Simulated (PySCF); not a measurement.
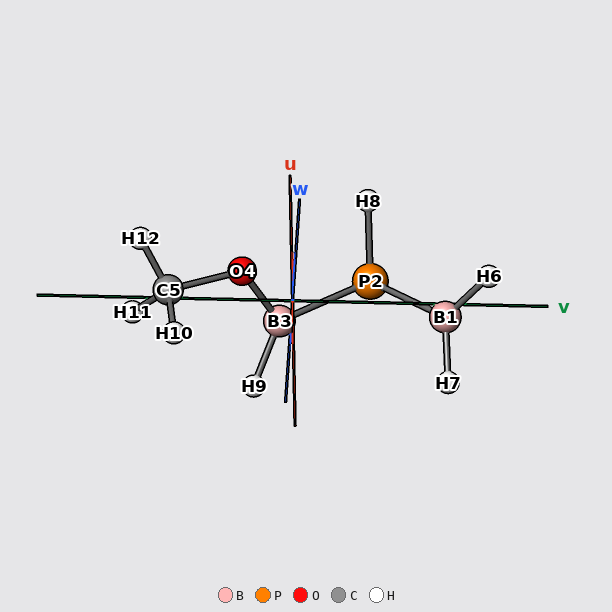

The lines u, v and w are the principal axes of the static dipole polarisability. Geometry: a frame of a GFN2-xTB molecular-dynamics simulation, not a minimum. Computed with PBE0/def2-SVPD (PySCF 2.14.0).

Question: Along which axis is the molecule most polarisable, and along which least?

Answer: Most along v (close to the long direction B1···C5), least along w.

Question: Give the three principal values.

Answer: u 71.7, v 99.0, w 65.2 bohr³; mean 78.6, anisotropy 31.0 bohr³.

Timing: the TDDFT PBE0/def2-SVPD run behind this (12 atoms in its input) took 32 s on one thread (processor not recorded).
